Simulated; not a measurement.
# Quasiparticle gap of GeH (hydrogen-terminated (111) film, 2 layers)

Wanted: the gap of GeH (hydrogen-terminated (111) film, 2 layers) with a many-body correction, and the time that it takes.

Program: an electronic-structure code. Level of theory: PBEsol, then G0W0 on it, plane waves, PAW. Results are calculated unless marked as measured.

## Step 1: The starting structure

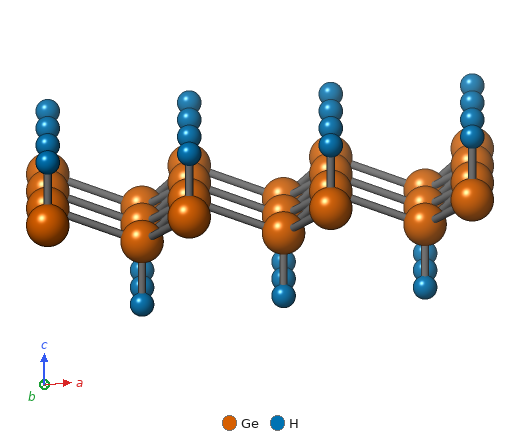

The cell as given, nearly edge on (germanium orange, hydrogen blue). 3×3×1 cells are drawn. Some periodic images of atoms are drawn too.

The cell holds 4 atoms: 2 Ge and 2 H. Cell: a = 4.001 Å, b = 4.001 Å, c = 35.000 Å, α = 90.0°, β = 90.0°, γ = 60.0°. It derives from Ge. Vacuum lies along c.

The start is a generated structure, not a measured one. The Coulomb interaction is cut off across the vacuum.

The logs state that the PAW files were generated under PBE.

## Step 2: Relaxing the structure

The structure is relaxed first.

This step: DFT, PBEsol, plane waves, PAW; PAW set soft_1.

Contents of input.yaml:

```yaml
crystal:
  lattice:
    - [4.000810168, 0.0, 0.0]
    - [2.000405084, 3.4648032412, 0.0]
    - [0.0, 0.0, 35.0]
  atoms:
    - { symbol: Ge, position: [0.666666667, 0.666666667, 0.4883334009] }
    - { symbol: Ge, position: [0.0, 1.0, 0.5116665991] }
    - { symbol: H, position: [0.666666667, 0.666666667, 0.4440476866] }
    - { symbol: H, position: [0.0, 1.0, 0.5559523134] }
  periodic: [true, true, false]
kpoints:
  mp_grid: { grid: [6, 6, 1] }
hamiltonian:
  xc: pbesol
  pseudopotentials: { kind: paw, paw: { folder: soft_1 }, xc_functional: pbe }
scf:
  occupations: { method: fermi_dirac, width: 0.02 }
relax:
  f_tol: 0.02
  max_steps: 100
```

Launch:

```
dft run input.yaml --threads 3 --pin off --max-ram 92160MiB --backend cuda --events-out ev --progress --plain --runs-dir out --devices 1 --max-vram 13GiB
```

Numbers of over 12 decimals in the logs are rounded to 6 here.

Log:

```text
GPUs: using 1 of 1 available (devices: 1).
Engine: dft, x86_64-unknown-linux-gnu
Pseudopotentials: kind: paw
Pseudopotential: Ge, paw, valence charge 14, recommended cutoff 420 eV (normal), soft_1/Ge.paw
Pseudopotential: H, paw, valence charge 1, recommended cutoff 420 eV (normal), soft_1/H.paw
Functional definition: PBEsol
  exchange = pbesol_x
  correlation = pbesol_c
device memory: the entry about to start is reckoned to put 3.0 GiB on a device that reports 33.0 GiB free (of which the cap on the GPU budget leaves the run 13.0 GiB)
GPU FFT provider: cuFFT
GPU libraries: cuBLAS 13.8.2, cuFFT 12.4.0, cuSOLVER 12.3.4
Crystal: 4 atoms, lattice volume = 485.171 Å³
Basis set: ecut = 420 eV, 9549 PW (Γ), exchange–correlation on 54×54×480 points (8 copies of the dense FFT grid, shifted against one another)
Bands: 19, of which v1, the nominal top of the filled ones, is band 15 counted from 1 (14 counted from 0)
Symmetry: 12 space group operations
Space group: P-3m1 (ITA 164), of the structure as read, at distance tolerance 7.9e-5 Å
k-points: 7 of 36
Non-local potential: Ge, projectors of the file, l = 0: 2, l = 1: 2, l = 2: 3, l = 3: 1
Non-local potential: H, projectors of the file, l = 0: 2, l = 1: 1
PAW form: soft (Blöchl's): semilocal exchange-correlation on the pseudo side does not see the compensation charge
PAW frozen core: Ge, regenerated for the run's functional, and the local potential with it (the file was generated under x = pbe(κ = 0.804, μ = 0.219515), c = pbe(β = 0.066725))
PAW one-centre angular grid: Ge, 590 points (default); XC on 64 Gauss nodes
PAW one-centre angular grid: H, 110 points (default); XC on 64 Gauss nodes
Initial density: superposition of atomic densities (neutral atoms: chi_scale 0, normalization atom)
Initial wavefunctions: pseudopotential atomic-orbital guess
GPU buffer pool allocated for 174960 grid points (all kernels)
GPU transforms: local potential and band sums: pruned to the plane-wave sphere, on 27×27×240
Functional: x = pbesol(κ = 0.804, μ = 0.123457), c = pbesol(β = 0.046)
SCF iter   1: F=—  HF=-8538.265643 eV  |F-HF|=—  |Δ(HF+E_count)|=         —  Δρ=1.97e-2  dr2=1.64e0  ethr=3.10e-3  ⟨swp⟩=9.6  Hψ=844  notcnv=0
preconditioner: auto → Resta (q_TF=auto, 1.716 Å⁻¹)  ε∞=1.3  [insulator: Δε(μ)=1.331 eV  Ē_g=9.534 eV  σ=0.020 eV  W_gap=1.00  n_scr=18 (ndim 8)  ℏωp=5.3 eV  f_vac=0.811  D(μ)=0.00/eV (n_scr^D=0)  ε∞_Penn≈1.3  vacuum switching on, ρ_ref=6.6e-3 e/Å³]
SCF iter   2: F=—  HF=-8537.844312 eV  |F-HF|=—  |Δ(HF+E_count)|=   4.21e-1  Δρ=8.35e-3  dr2=2.99e-1  ethr=3.10e-3  ⟨swp⟩=3.1  Hψ=259  notcnv=0
SCF iter   3: F=—  HF=-8537.765182 eV  |F-HF|=—  |Δ(HF+E_count)|=   7.91e-2  Δρ=8.99e-4  dr2=2.24e-3  ethr=9.97e-4  ⟨swp⟩=4.0  Hψ=263  notcnv=0
SCF iter   4: F=—  HF=-8537.764829 eV  |F-HF|=—  |Δ(HF+E_count)|=   3.52e-4  Δρ=2.64e-4  dr2=2.13e-4  ethr=7.46e-6  ⟨swp⟩=4.0  Hψ=335  notcnv=0
SCF iter   5: F=—  HF=-8537.764984 eV  |F-HF|=—  |Δ(HF+E_count)|=   1.54e-4  Δρ=4.53e-5  dr2=7.22e-6  ethr=7.09e-7  ⟨swp⟩=2.3  Hψ=180  notcnv=0
SCF iter   6: F=-8537.764995 eV  HF=-8537.764995 eV  |F-HF|=6.57e-8  |Δ(HF+E_count)|=   1.15e-5  Δρ=8.72e-6  dr2=3.15e-7  ethr=2.41e-8  ⟨swp⟩=5.9  Hψ=533  notcnv=0
SCF 1 converged in 6 iterations: F = -8537.764995 eV  dr2 = 3.15e-7
  greatest PAW one-centre occupation: 0.998 electrons in one spin orbital (limit 2), on the Ge atom at site 1 (counted from 0), in its partial waves of l = 2
relax step   1: F+E_penalty+E_count = -8537.76499534 eV  Δ(F+E_penalty+E_count) = +0.000e0 eV  max|allowed force component| = 4.668e-1 eV/Å  Δτ_max = 0.0000 Å  (6 SCF iters, dr2 threshold 1.00e-5 eV, accepted)
[...]
relax step   2: F+E_penalty+E_count = -8537.77938256 eV  Δ(F+E_penalty+E_count) = -1.439e-2 eV  max|allowed force component| = 2.858e-1 eV/Å  Δτ_max = 0.0673 Å  (4 SCF iters, dr2 threshold 1.36e-5 eV, accepted)
[...]
relax step   3: F+E_penalty+E_count = -8537.78716735 eV  Δ(F+E_penalty+E_count) = -7.785e-3 eV  max|allowed force component| = 1.556e-2 eV/Å  Δτ_max = 0.0242 Å  (4 SCF iters, dr2 threshold 5.11e-6 eV, accepted)
[...]
relax step   4: F+E_penalty+E_count = -8537.78716819 eV  Δ(F+E_penalty+E_count) = -8.399e-7 eV  max|allowed force component| = 1.539e-2 eV/Å  Δτ_max = 0.0000 Å  (3 SCF iters, accepted)
SCF converged after 3 iterations
Free energy (F): -8537.787168 eV
Harris-Foulkes:  -8537.787168 eV  (|F-HF|=5.03e-8)
Internal energy: -8537.787168 eV  (E = F + TS)
E sigma→0 (E₀):  -8537.787168 eV
Fermi energy:    -4.224263 eV
--- Per-component energies (eV) ---
  E_band       = -672.780669
  E_kinetic    = 211.133245
  E_local      = -50930.435333  (includes V_loc(G=0)·N_el)
  E_nonlocal   = 442.089617
  E_hartree    = 25172.385016
  E_xc         = -158.337341
  E_vxc        = -151.334991  (∫ρ·V_xc dr)
  E_paw        = -3948.243452  (= ΣΔE_a)
  E_vpaw       = -588.987649  (= ΣTr[D̂ρ^β])
  E_aug_tail   = -0.001782  (compensation charges beyond the density's cutoff)
  E_ewald      = 20671.786986
  E_core_change = 1.835876  (= ΣΔE_core)
  E_smearing   = -0.000000  (= −TS)
  E_closure    = -0.000000  (closes the sum)
  Σ components = -8537.787168   (vs F -8537.787168, Δ=0.00e0)
--- Forces (eV/Å), atoms counted from 1 ---
  atom   1  Ge     0.00000000     0.00000000    -0.01539074
  atom   2  Ge     0.00000000    -0.00000000     0.01539074
  atom   3  H      0.00000000    -0.00000000     0.00606302
  atom   4  H     -0.00000000     0.00000000    -0.00606302
  max |Σ_I F_I| component: 2.02e-18 eV/Å
--- Relaxed structure (4 steps of the walk, 4 accepted, 0 SCFs on fresh bases) ---
  F+E_penalty+E_count = -8537.78716819 eV   max|allowed force component| = 1.539e-2 eV/Å
  cell:  # Å, volume = 485.1707 Å³
    - [4.000810, 0.0, 0.0]
    - [2.000405, 3.464803, 0.0]
    - [0.0, 0.0, 35.0]
  atoms:
    - { symbol: Ge, position: [0.666667, 0.666667, 0.489465] }
    - { symbol: Ge, position: [0.0, 1.0, 0.510535] }
    - { symbol: H, position: [0.666667, 0.666667, 0.445279] }
    - { symbol: H, position: [0.0, 1.0, 0.554721] }
```

It took 13 s on 1 × NVIDIA H100 80GB HBM3 (shared by 6 runs) with 3 threads of AMD EPYC 7R13 (Zen 3), shared host; peak memory 0.98 GiB.

Step by step:

```
step  energy less that of the first step (eV)  largest force component (eV/Å)
   1                                   0.0000                          0.4668
   2                                  -0.0144                          0.2858
   3                                  -0.0222                          0.0156
   4                                  -0.0222                          0.0154
```

Forces are held to the 12 operations that the run works with; a distortion that breaks them can't arise in this run.

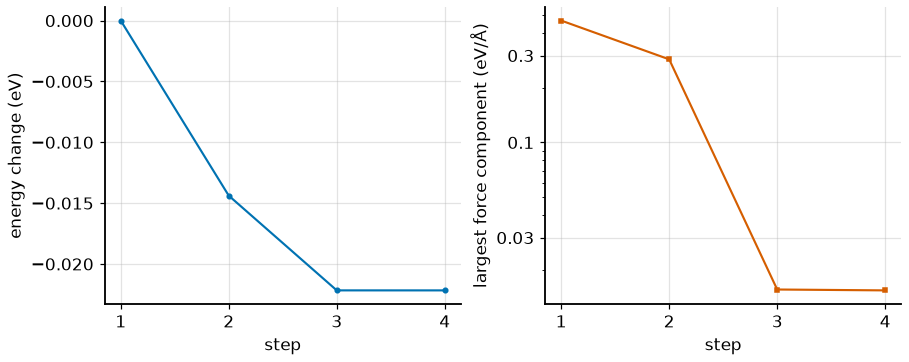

Energy and largest force along the relaxation.

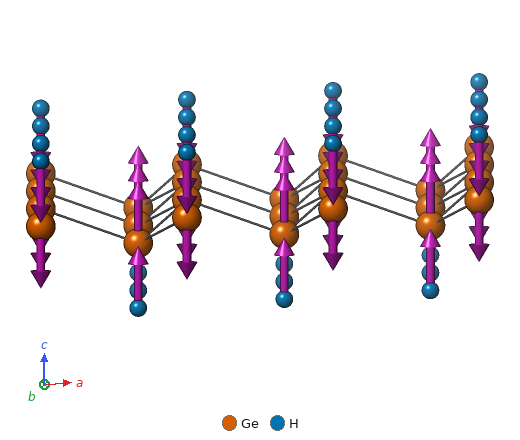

Displacements in the relaxation, exaggerated; the longest in the cell stands for 0.04 Å. 3×3×1 cells are drawn. Some periodic images of atoms are drawn too.

The atoms that moved most (Å):

```
atom     dx     dy      dz  length
  H3  0.000  0.000   0.043   0.043
  H4  0.000  0.000  -0.043   0.043
 Ge1  0.000  0.000   0.040   0.040
 Ge2  0.000  0.000  -0.040   0.040
```

## Step 3: The PBEsol band structure

Levels along a band path and on the mesh show where this functional puts the band edges.

The cell differs from the one that the last finished run ended in (c 35.000 → 30.900 Å).

Contents of input.yaml:

```yaml
crystal:
  lattice:
    - [4.000810168, 0.0, 0.0]
    - [2.000405084, 3.4648032412, 0.0]
    - [0.0, 0.0, 30.9]
  atoms:
    - { symbol: Ge, position: [0.6666666667, 0.6666666667, 0.4880669943] }
    - { symbol: Ge, position: [0.0, 1.0, 0.5119330057] }
    - { symbol: H, position: [0.6666666667, 0.6666666667, 0.4380182977] }
    - { symbol: H, position: [0.0, 1.0, 0.5619817023] }
  periodic: [true, true, false]
kpoints:
  mp_grid: { grid: [6, 6, 1] }
  band_path:
    path:
      - [0, 0, 0]
      - [0.5, 0, 0]
      - [0.6666666666667, 0.3333333333333, 0]
      - [0, 0, 0]
    npoints: 10
hamiltonian:
  xc: pbesol
  pseudopotentials: { kind: paw, paw: { folder: soft_1 }, xc_functional: pbe }
scf:
  occupations: { method: fermi_dirac, width: 0.02 }
  n_extra_bands: 5
output:
  eigenvalues: true
  forces: true
  stress: true
  write_density: true
  write_potential: true
  elf: true
  volumetric_format: npy
```

Log:

```text
[...]
GPUs: using 1 of 1 available (devices: 1).
[...]
GPU FFT provider: cuFFT
GPU libraries: cuBLAS 13.8.2, cuFFT 12.4.0, cuSOLVER 12.3.4
Crystal: 4 atoms, lattice volume = 428.336 Å³
Basis set: ecut = 420 eV, 8419 PW (Γ), exchange–correlation on 54×54×432 points (8 copies of the dense FFT grid, shifted against one another)
Bands: 20, of which v1, the nominal top of the filled ones, is band 15 counted from 1 (14 counted from 0)
Symmetry: 12 space group operations
[...]
k-points: 7 of 36
[...]
GPU buffer pool allocated for 157464 grid points (all kernels)
[...]
SCF iter   1: F=—  HF=-8538.304956 eV  |F-HF|=—  |Δ(HF+E_count)|=         —  Δρ=2.13e-2  dr2=1.69e0  ethr=3.10e-3  ⟨swp⟩=10.4  Hψ=939  notcnv=0
[...]
SCF iter   8: F=-8537.787190 eV  HF=-8537.787190 eV  |F-HF|=8.40e-10  |Δ(HF+E_count)|=   2.04e-8  Δρ=1.13e-6  dr2=5.44e-9  ethr=3.33e-10  ⟨swp⟩=22.6  Hψ=1356  notcnv=0
SCF 1 converged in 8 iterations: F = -8537.787190 eV  dr2 = 5.44e-9
[...]
NSCF: frozen V_eff on 31 k-points, pencils in batches of 32, up to order 88
WARN: The output density's exchange-correlation potential varies sharply where the density is thin. Do not read a vacuum level from v_tot or v_xc, or from such a field of the output density. On a cell that repeats whose density bears no net charge and no dipole along the vacuum's axis use v_es (v_loc + v_h of the components); under efield.dipole_correction with no amplitude use v_es + v_field, which holds any externa [...]
SCF converged after 8 iterations
Free energy (F): -8537.787190 eV
[...]
Internal energy: -8537.787190 eV  (E = F + TS)
E sigma→0 (E₀):  -8537.787190 eV
Fermi energy:    -4.223704 eV
[...]
--- Forces (eV/Å), atoms counted from 1 ---
  atom   1  Ge    -0.00000000     0.00000000    -0.01540503
  atom   2  Ge    -0.00000000    -0.00000000     0.01540503
  atom   3  H      0.00000000    -0.00000000     0.00607236
  atom   4  H     -0.00000000     0.00000000    -0.00607236
  max |Σ_I F_I| component: 9.04e-18 eV/Å
--- 2D stress c σ (N/m, compression-positive) ---
        0.160854       0.000000       0.000000
       -0.000000       0.160854       0.000000
        0.000000       0.000000       0.000000
  P = ½ c Tr σ = 0.1609 N/m
--- Band table (eV; the first three rows and the last of 7) ---
  k-point 0: bands = [... 11 lower, -11.1229, -7.3154, -4.8437, -4.8437, -3.6175, -1.0620 (-1.0620°), -0.6768, -0.6768, ... 1 higher]
  k-point 1: bands = [... 11 lower, -11.1517, -7.3462, -6.9017, -5.3885, -2.3453, -0.8017 (-0.8017°), -0.6460 (-0.6460°), 0.1668, ... 1 higher]
  k-point 2: bands = [... 11 lower, -11.7164, -8.3877, -7.4687, -6.1363, -2.7713, -0.6517, -0.2290 (-0.2290°), 0.8173, ... 1 higher]
  k-point 6: bands = [... 11 lower, -13.3432, -8.2613, -7.9295, -7.9295, -0.6259, -0.2737, -0.2737, 2.1413, ... 1 higher]
  ° read free of the cell's end (the report's vacuum.weakly_bound_levels)
```

Elapsed: 12 s, on 1 × NVIDIA H100 80GB HBM3 (shared by 6 runs) with 3 threads; peak memory 1 GiB; 5.6 s of CPU time.

Numbers from this step:

```yaml
filled_bands: 15
gap: 1.226 eV
valence_top_at: Γ
conduction_bottom_at: Γ
least_direct_gap: 1.226 eV
cell_height: 30.9 Å
thickness_between_outer_atoms: 3.830 Å
ionisation_potential_top_face: 4.844 eV
electron_affinity_top_face: 3.617 eV
```

Over mesh and path the gap is 1.226 eV, direct, at k = Γ. The program's warnings for this run: xc potential rough in thin density.

Electronic bands along the path, in eV, zero at the top of the highest nominally filled band:

```
point  band 12  band 13  band 14  band 15  band 16  band 17  band 18  band 19
    Γ    -6.28    -2.47     0.00     0.00     1.23     3.78     4.17     4.17
    M    -7.77    -3.71    -2.81    -1.58     1.95     3.71     4.69     6.65
    K    -8.50    -3.42    -3.09    -3.09     4.22     4.57     4.57     6.99
    Γ    -6.28    -2.47     0.00     0.00     1.23     3.78     4.17     4.17
```

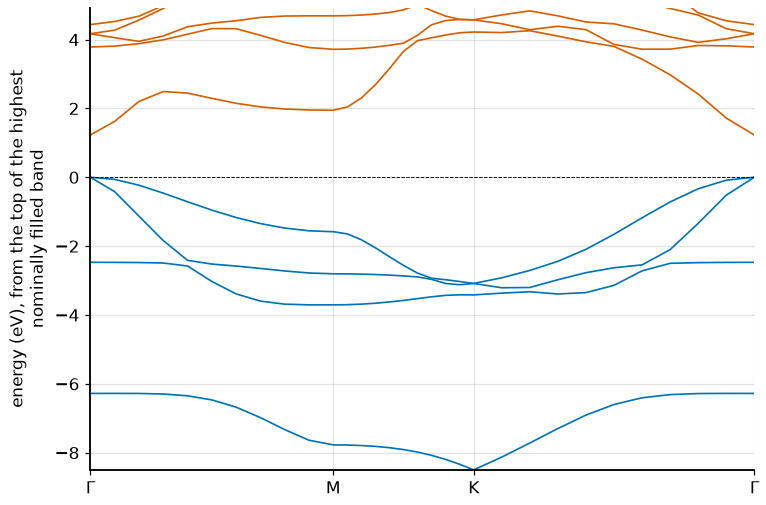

Electronic bands along the path; lines of filled and empty bands in two colours.

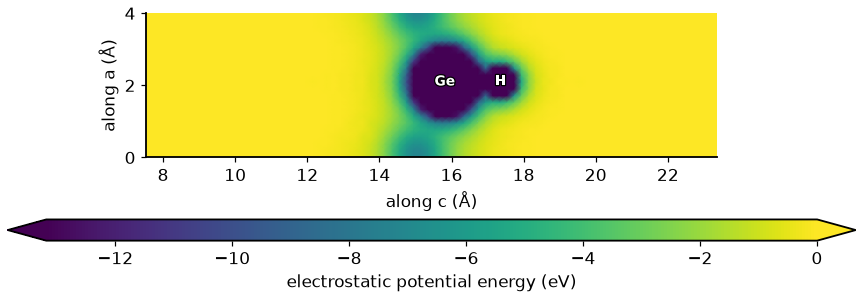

Electrostatic potential energy in the ca plane at fractional y = 0.000, with atoms of Ge and H within 0.2 Å of it. With pseudopotentials it is smooth inside the atoms' cores, unlike the true potential. The map starts off the cell's origin, so that atoms lie inside it. The far vacuum is left out of the map.

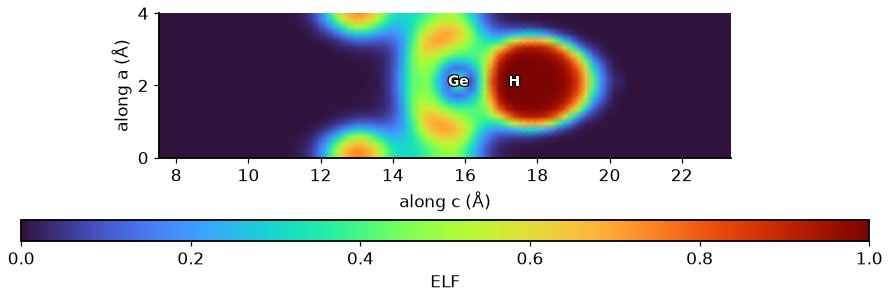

ELF in the ca plane at fractional y = 0.000, with atoms of Ge and H within 0.2 Å of it. It is the smooth field of the valence electrons, not physical close to the nuclei. The map starts off the cell's origin, so that atoms lie inside it. The far vacuum is left out of the map.

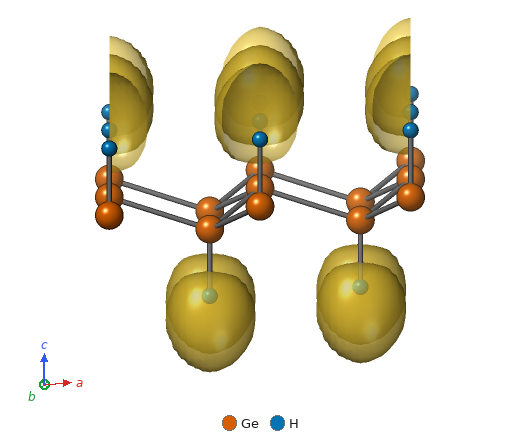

Surface of ELF = 0.85. 2×2×1 cells are drawn.

[end of part 1 of 2]

[Paths, hosts, dates, memory and timing lines, banners, echoed tables and standing remarks are left out of the program output.]

[Logs are printed without paths, hosts, clocks, repeated set-up lines and the standing remarks that a program may print on its own settings, such as how far it seeks lower states.]

[Runs of the session that timed out or met a known fault of the program may be left out.]

[Cells called generated may have been cut or substituted from an entry of the Crystallography Open Database or the Materials Project.]

[Hosts, paths, dates, database ids (printed as entryN), source tags and the programs' standing remarks are cut or masked in the printed files.]
